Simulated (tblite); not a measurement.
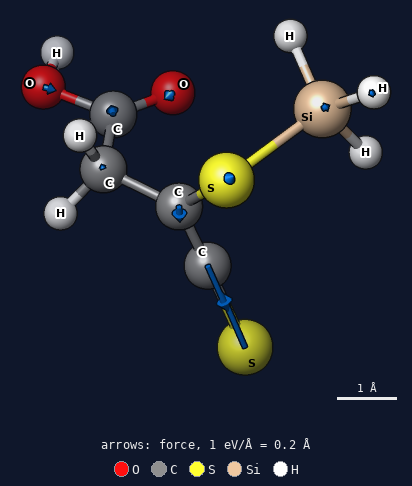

Starting geometry of C4H6O2S2Si with the computed forces as blue arrows. Style: ball-and-stick. Shown at a tilt.

These are results of tblite 0.8.0, GFN2-xTB geometry optimisation, gas phase, not measurements. 

What follows when this structure is relaxed?

It isn't relaxed: the largest force vector, on an S atom, is 6.21 eV/Å. The final displacements have little in common with the starting forces (cosine between the two patterns 0.15). After 115 geometry steps the energy has fallen by 29.0 kcal/mol. An H atom moves most after the best rigid fit: 0.91 Å. By element the largest moves are H 0.91 Å, O 0.77 Å, S 0.62 Å, Si 0.43 Å, C 0.32 Å. Some distances before and after: C–S 1.803 → 1.559 Å, C–S 1.734 → 1.794 Å, C–O 1.369 → 1.332 Å, H–Si 1.484 → 1.460 Å. Bond angles that change, for instance: S–Si–H 108.6° → 99.9°, C–O–H 104.0° → 111.1°, H–Si–H 111.9° → 118.6°. Among other motions, groups turn about S–Si by about 20°, C–C by about 20°. Cost: 0.86 s on 1 thread of Arm Neoverse V2, on a shared host.
